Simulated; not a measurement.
CH$_{2}$Cl$_{3}$Ge (SMILES Cl[C](Cl)(Cl)[GeH2]) (doublet)

Input file:

```
crystal:
  periodic: [false, false, false]
  atoms:
    - { symbol: Cl, position_ang: [-1.488, -0.9776, 1.3318] }
    - { symbol: C, position_ang: [-0.7551, -0.0115, 0.0317] }
    - { symbol: Cl, position_ang: [-1.5858, 1.5562, -0.0825] }
    - { symbol: Cl, position_ang: [-0.9115, -0.8792, -1.5121] }
    - { symbol: Ge, position_ang: [1.1272, 0.2798, 0.4232] }
    - { symbol: H, position_ang: [1.7639, 1.1206, -0.7125] }
    - { symbol: H, position_ang: [1.8492, -1.0883, 0.5205] }
basis:
  gaussian:
    orbitals: def2-SVP
hamiltonian:
  xc: hf
magnetization:
  spin_polarized: true
  initial_magnetization: 1.0
output:
  orbitals: {}
  forces: true
```

Run with:

```sh
python
```

Not at a stationary point (largest force 1.6 eV/Å).

All numbers below come from an electronic-structure code, SCF hf, Gaussian basis.

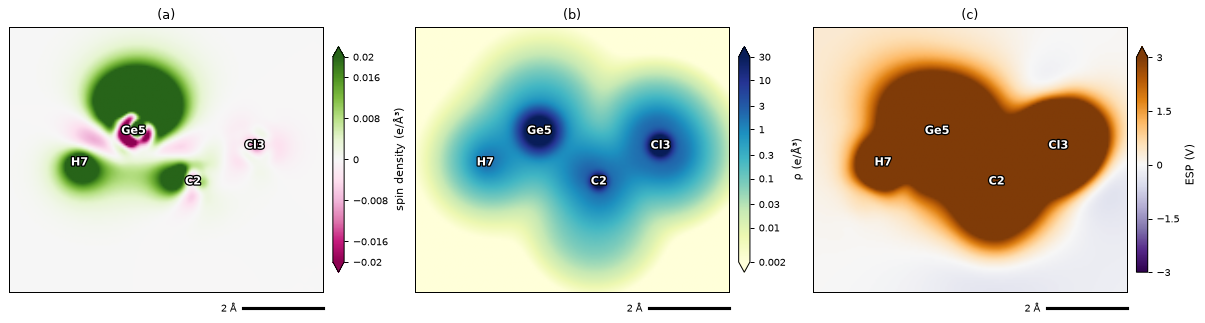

Figure 1. (a) spin density (α minus β); (b) total electron density; (c) electrostatic potential on the plane of atoms Cl3, C2 and Ge5.

Q: What does the map show?

A: The plane passes through C, Cl, Ge and H nuclei. C–Cl (1.78 Å): ρ is about 1.4 e/Å³ halfway. C–Ge (1.94 Å): ρ is about 0.93 e/Å³ halfway. Ge–H (1.55 Å): ρ is about 1 e/Å³ halfway. The unpaired spin (1 electron) lies mostly on Ge5 (about 0.8), in electrons by Hirshfeld's partition. In this plane, outside the dense part of the molecule, the potential is most negative (−0.4 V) near Cl1 and Cl3.

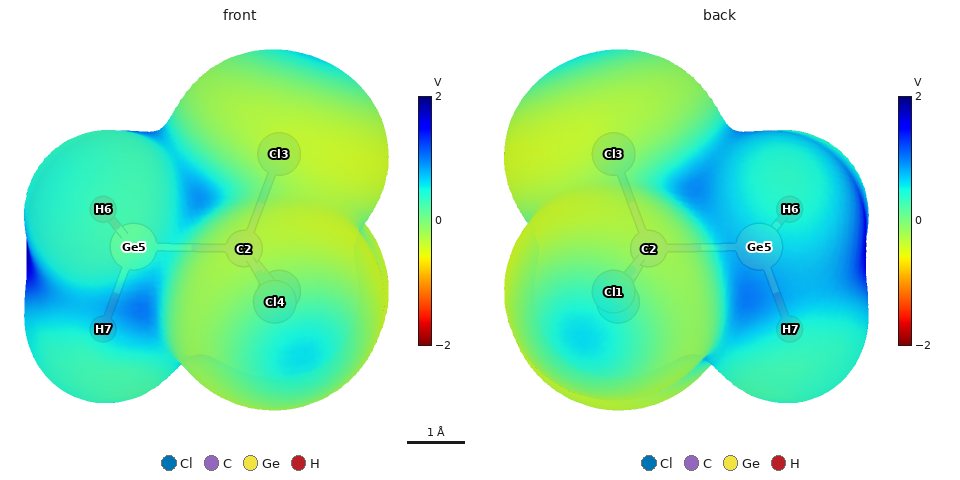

Figure 2. The electrostatic potential painted on the density surface at 0.002 e/bohr³, seen from the front and from behind; the colour scale runs from red (negative) to blue (positive).

Q: Where is the surface potential most negative and most positive?

A: The most negative region (about −0.4 V) lies over Cl1, Cl3 and Cl4, the most positive (about +1.7 V) over Ge5. Cl1 shows a σ-hole: about +0.6 V at the tip opposite its bond, against about −0.2 V on its flanks. Cl3 shows a σ-hole: about +0.6 V at the tip opposite its bond, against about −0.2 V on its flanks. Cl4 shows a σ-hole: about +0.6 V at the tip opposite its bond, against about −0.2 V on its flanks.

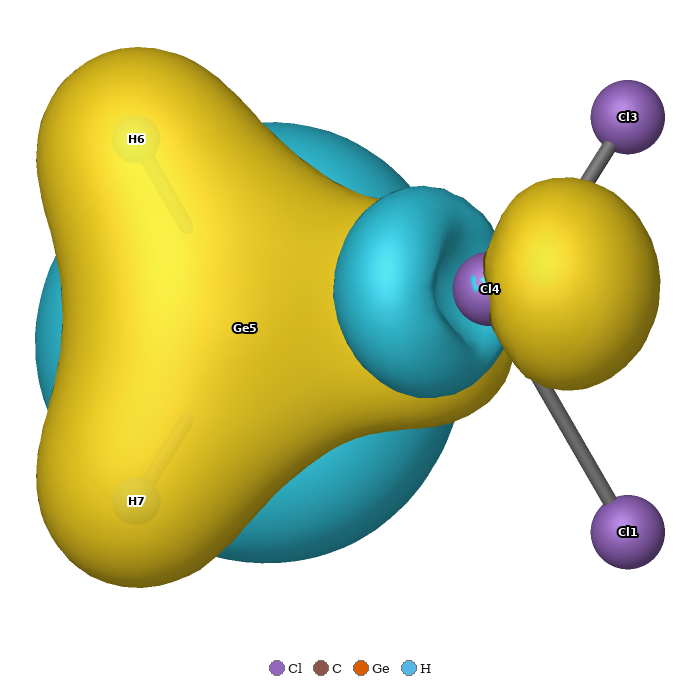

Figure 3. The HOMO (α) at ±0.1 Å⁻³ᐟ² (yellow and cyan are the two phases), seen across its widest extent.

Q: Where does this orbital lie, and at what energy?

A: Its weight (Hirshfeld) is mainly on Ge5 (about 70 %) and Cl4 (about 10 %). Its energy is −9.51 eV.

Time and hardware: the run behind this (7 atoms in its input) took 15 s of wall time on one thread of Intel Xeon Platinum 8259CL (Skylake/Cascade Lake). The host was shared, and the program was a development build.
